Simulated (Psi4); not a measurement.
## Interaction calculation of SiH3OF2 (charge −1) (part 1 of 2)

SiH3OF2, charge −1, computed with SSAPT0/jun-cc-pVDZ, RHF (Psi4 1.11).

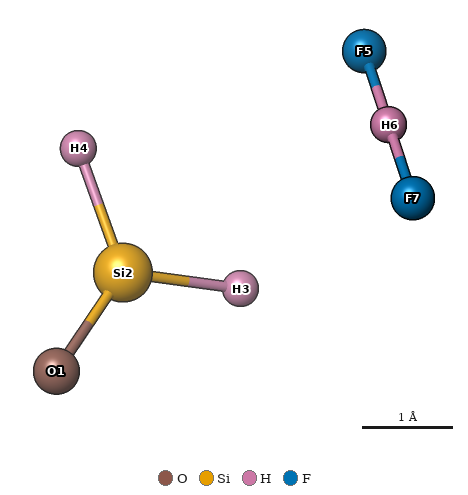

*The structure (ball-and-stick view, seen at a tilt; atoms are numbered from 1 in the order of the input).*

Bond lengths as drawn: F–H 1.14 Å, H–Si 1.49 Å and O–Si 1.52 Å.

Input (calc.in):
```
memory 1600 mb

molecule {
  0 1
  O     -0.283200     0.413500     1.469520
  Si    -0.006700     0.009800     0.034920
  H      0.439900    -1.346000    -0.376180
  H     -0.150000     0.922700    -1.128280
  --
  -1 1
  F      4.182650     0.779820    -1.401320
  H      4.701300     0.633090    -0.393210
  F      5.219940     0.486360     0.614910
  symmetry c1
  no_reorient
  no_com
}

set globals {
  basis       jun-cc-pVDZ
  reference   rhf
  scf_type    df
  freeze_core true
}

e_tot, wfn = energy("ssapt0", return_wfn=True)
```

Machine: 1 thread of Intel Xeon (Granite Rapids), 160 GiB of memory available, shared host.

Command:
```bash
psi4 calc.in calc.out -n 1
```

Log:
```
Psi4 1.11 release

   => Loading Basis Set <=

    Name: JUN-CC-PVDZ
    Role: ORBITAL
    Keyword: BASIS

   => Loading Basis Set <=

    Name: JUN-CC-PVDZ
    Role: ORBITAL
    Keyword: BASIS

  //>>>>>>>>>>>>>>>>>>>>>>>>>>>>>>>>>>>//
  //              Dimer HF             //
  //<<<<<<<<<<<<<<<<<<<<<<<<<<<<<<<<<<<//

   => Loading Basis Set <=

    Name: JUN-CC-PVDZ
    Role: ORBITAL
    Keyword: BASIS

         ---------------------------------------------------------
                                   SCF
                              RHF Reference
                        1 Threads,   1525 MiB Core
         ---------------------------------------------------------

  ==> Geometry <==

    Molecular point group: c1
    Full point group: C1

    Geometry (in Angstrom), charge = -1, multiplicity = 1:

       Center              X                  Y                   Z               Mass
    ------------   -----------------  -----------------  -----------------  -----------------
         O           -0.283200000000     0.413500000000     1.469520000000    15.994914619570
         SI          -0.006700000000     0.009800000000     0.034920000000    27.976926534650
         H            0.439900000000    -1.346000000000    -0.376180000000     1.007825032230
         H           -0.150000000000     0.922700000000    -1.128280000000     1.007825032230
         F            4.182650000000     0.779820000000    -1.401320000000    18.998403162730
         H            4.701300000000     0.633090000000    -0.393210000000     1.007825032230
         F            5.219940000000     0.486360000000     0.614910000000    18.998403162730

  Running in c1 symmetry.

  Rotational constants: A =      0.20049  B =      0.01873  C =      0.01740 [cm^-1]
  Rotational constants: A =   6010.65538  B =    561.54883  C =    521.75946 [MHz]
  Nuclear repulsion =  127.521831930811558

  Charge       = -1
  Multiplicity = 1
  Electrons    = 44
  Nalpha       = 22
  Nbeta        = 22

  ==> Algorithm <==

  SCF Algorithm Type is DF.
  DIIS enabled.
  MOM disabled.
  Fractional occupation disabled.
  Guess Type is SAD.
  Energy threshold   = 1.00e-08
  Density threshold  = 1.00e-08
  Integral threshold = 1.00e-12

  ==> Primary Basis <==

  Basis Set: JUN-CC-PVDZ
    Blend: JUN-CC-PVDZ
    Number of shells: 43
    Number of basis functions: 91
    Number of Cartesian functions: 95
    Spherical Harmonics?: true
    Max angular momentum: 2

   => Loading Basis Set <=

    Name: (JUN-CC-PVDZ AUX)
    Role: JKFIT
    Keyword: DF_BASIS_SCF

  ==> Integral Setup <==

  DFHelper Memory: AOs need 0.026 GiB; user supplied 1.118 GiB.
  SCF_SUBTYPE=INCORE selected. In-core MEM_DF algorithm will be used.
  Using in-core AOs.

  ==> MemDFJK: Density-Fitted J/K Matrices <==

    J tasked:                   Yes
    K tasked:                   Yes
    wK tasked:                   No
    Memory [MiB]:              1144
    Algorithm:                 Core
    Schwarz Cutoff:           1E-12
    Mask sparsity (%):      10.6026
    Fitting Condition:        1E-10

   => Auxiliary Basis Set <=

  Basis Set: (JUN-CC-PVDZ AUX)
    Blend: JUN-CC-PVDZ-JKFIT
    Number of shells: 147
    Number of basis functions: 427
    Number of Cartesian functions: 488
    Spherical Harmonics?: true
    Max angular momentum: 3

  Minimum eigenvalue in the overlap matrix is 2.9571523938E-03.
  Reciprocal condition number of the overlap matrix is 6.0723117351E-04.
    Using symmetric orthogonalization.

  ==> Pre-Iterations <==

  SCF Guess: Superposition of Atomic Densities via on-the-fly atomic UHF (no occupation information).

   -------------------------
    Irrep   Nso     Nmo
   -------------------------
     A         91      91
   -------------------------
    Total      91      91
   -------------------------

  ==> Iterations <==

                           Total Energy        Delta E     RMS |[F,P]|

   @DF-RHF iter SAD:  -562.68326623964219   -5.62683e+02   0.00000e+00
   @DF-RHF iter   1:  -564.21035606655687   -1.52709e+00   8.72875e-03 DIIS/ADIIS
   @DF-RHF iter   2:  -564.27552940561975   -6.51733e-02   7.85684e-03 DIIS/ADIIS
   @DF-RHF iter   3:  -564.46596783141490   -1.90438e-01   8.41416e-04 DIIS/ADIIS
   @DF-RHF iter   4:  -564.46816186199658   -2.19403e-03   2.38874e-04 DIIS/ADIIS
   @DF-RHF iter   5:  -564.46843617727393   -2.74315e-04   3.48077e-05 DIIS
   @DF-RHF iter   6:  -564.46844756586484   -1.13886e-05   1.08246e-05 DIIS
   @DF-RHF iter   7:  -564.46844964358468   -2.07772e-06   4.18738e-06 DIIS
   @DF-RHF iter   8:  -564.46845001992381   -3.76339e-07   1.44362e-06 DIIS
   @DF-RHF iter   9:  -564.46845005307534   -3.31515e-08   5.66534e-07 DIIS
   @DF-RHF iter  10:  -564.46845005529531   -2.21996e-09   8.91186e-08 DIIS
   @DF-RHF iter  11:  -564.46845005539387   -9.85665e-11   2.09095e-08 DIIS
   @DF-RHF iter  12:  -564.46845005540035   -6.48015e-12   5.13356e-09 DIIS
  Energy and wave function converged.

  ==> Post-Iterations <==

    Orbital Energies [Eh]
    ---------------------

    Doubly Occupied:

       1A    -68.743823     2A    -25.987318     3A    -25.979689
       4A    -20.419865     5A     -6.091369     6A     -4.198296
       7A     -4.197161     8A     -4.195011     9A     -1.277593
      10A     -1.230889    11A     -1.155692    12A     -0.600593
      13A     -0.482937    14A     -0.450169    15A     -0.424308
      16A     -0.356949    17A     -0.345561    18A     -0.345390
      19A     -0.340737    20A     -0.318250    21A     -0.318169
      22A     -0.298257

    Virtual:

      23A      0.113872    24A      0.148746    25A      0.155584
      26A      0.172377    27A      0.209475    28A      0.258868
      29A      0.310659    30A      0.334355    31A      0.355465
      32A      0.363437    33A      0.390918    34A      0.413363
      35A      0.426305    36A      0.442049    37A      0.450357
      38A      0.474654    39A      0.491673    40A      0.500986
      41A      0.519483    42A      0.570555    43A      0.598414
      44A      0.622549    45A      0.659847    46A      0.701974
      47A      0.743077    48A      0.750989    49A      0.776384
      50A      0.812594    51A      0.852495    52A      0.997062
      53A      1.230481    54A      1.245061    55A      1.275635
      56A      1.539397    57A      1.575428    58A      1.601240
      59A      1.728955    60A      1.732937    61A      1.735064
      62A      1.754939    63A      1.757926    64A      1.898767
      65A      1.981019    66A      1.993900    67A      2.015432
      68A      2.081230    69A      2.089465    70A      2.162947
      71A      2.239254    72A      2.260965    73A      2.365742
      74A      2.678448    75A      2.842417    76A      2.947079
      77A      3.118357    78A      3.134996    79A      3.241508
      80A      3.357070    81A      3.723304    82A      4.271842
      83A      4.271884    84A      4.285924    85A      4.286114
      86A      4.294058    87A      4.294095    88A      4.536730
      89A      4.536862    90A      4.786652    91A      5.627432

    Final Occupation by Irrep:
              A
    DOCC [    22 ]
    NA   [    22 ]
    NB   [    22 ]

  @DF-RHF Final Energy:  -564.46845005540035

   => Energetics <=

    Nuclear Repulsion Energy =            127.5218319308115582
    One-Electron Energy =               -1048.4645085165043383
    Two-Electron Energy =                 356.4742265302924125
    Total Energy =                       -564.4684500554003534

Computation Completed

Properties will be evaluated at   0.000000,   0.000000,   0.000000 [a0]

Properties computed using the SCF density matrix

 Multipole Moments:

 ------------------------------------------------------------------------------------
     Multipole            Electronic (a.u.)      Nuclear  (a.u.)        Total (a.u.)
 ------------------------------------------------------------------------------------

 L = 1.  Multiply by 2.5417464519 to convert [e a0] to [Debye]
 Dipole X            :       -173.2377508          164.8882609           -8.3494899
 Dipole Y            :        -30.0974185           28.4415309           -1.6558876
 Dipole Z            :         -7.1832842            6.1787997           -1.0044845
 Magnitude           :                                                    8.5711688

 ------------------------------------------------------------------------------------

	total time  =          1 seconds =       0.02 minutes

  //>>>>>>>>>>>>>>>>>>>>>>>>>>>>>>>>>>>//
  //            Monomer A HF           //
  //<<<<<<<<<<<<<<<<<<<<<<<<<<<<<<<<<<<//

  ==> Geometry <==

    Molecular point group: c1
    Full point group: C1

    Geometry (in Angstrom), charge = 0, multiplicity = 1:

       Center              X                  Y                   Z               Mass
    ------------   -----------------  -----------------  -----------------  -----------------
         O           -0.283200000000     0.413500000000     1.469520000000    15.994914619570
         SI          -0.006700000000     0.009800000000     0.034920000000    27.976926534650
         H            0.439900000000    -1.346000000000    -0.376180000000     1.007825032230
         H           -0.150000000000     0.922700000000    -1.128280000000     1.007825032230
      Gh(F)           4.182650000000     0.779820000000    -1.401320000000    18.998403162730
      Gh(H)           4.701300000000     0.633090000000    -0.393210000000     1.007825032230
      Gh(F)           5.219940000000     0.486360000000     0.614910000000    18.998403162730

  Running in c1 symmetry.

  Rotational constants: A =      0.20049  B =      0.01873  C =      0.01740 [cm^-1]
  Rotational constants: A =   6010.65538  B =    561.54883  C =    521.75946 [MHz]
  Nuclear repulsion =   52.484789994440838

  Charge       = 0
  Multiplicity = 1
  Electrons    = 24
  Nalpha       = 12
  Nbeta        = 12

  ==> Iterations <==

                           Total Energy        Delta E     RMS |[F,P]|

   @DF-RHF iter SAD:  -364.09184875097606   -3.64092e+02   0.00000e+00
   @DF-RHF iter   1:  -364.76727511006146   -6.75426e-01   6.63245e-03 DIIS/ADIIS
   @DF-RHF iter   2:  -364.76733968583449   -6.45758e-05   6.99719e-03 DIIS/ADIIS
   @DF-RHF iter   3:  -364.93240927855021   -1.65070e-01   2.76787e-04 DIIS/ADIIS
   @DF-RHF iter   4:  -364.93304521434379   -6.35936e-04   5.54810e-05 DIIS
   @DF-RHF iter   5:  -364.93307983446283   -3.46201e-05   1.78452e-05 DIIS
   @DF-RHF iter   6:  -364.93308618456643   -6.35010e-06   6.55721e-06 DIIS
   @DF-RHF iter   7:  -364.93308709119663   -9.06630e-07   1.41675e-06 DIIS
   @DF-RHF iter   8:  -364.93308712652305   -3.53264e-08   1.83715e-07 DIIS
   @DF-RHF iter   9:  -364.93308712709319   -5.70139e-10   5.35720e-08 DIIS
   @DF-RHF iter  10:  -364.93308712713622   -4.30305e-11   1.71226e-08 DIIS
   @DF-RHF iter  11:  -364.93308712714042   -4.20641e-12   2.89837e-09 DIIS
  Energy and wave function converged.

  ==> Post-Iterations <==

    Final Occupation by Irrep:
              A
    DOCC [    12 ]
    NA   [    12 ]
    NB   [    12 ]

  @DF-RHF Final Energy:  -364.93308712714042

   => Energetics <=

    Nuclear Repulsion Energy =             52.4847899944408383
    One-Electron Energy =                -610.0156670487186830
    Two-Electron Energy =                 192.5977899271374270
    Total Energy =                       -364.9330871271404249

Computation Completed

Properties will be evaluated at   0.000000,   0.000000,   0.000000 [a0]

Properties computed using the SCF density matrix

 Multipole Moments:

 ------------------------------------------------------------------------------------
     Multipole            Electronic (a.u.)      Nuclear  (a.u.)        Total (a.u.)
```

Time and hardware: the Psi4 run behind this (7 atoms in its input) took 4.2 s on one thread of Intel Xeon 6975P-C (Granite Rapids). The machine was shared, so the time is rough.
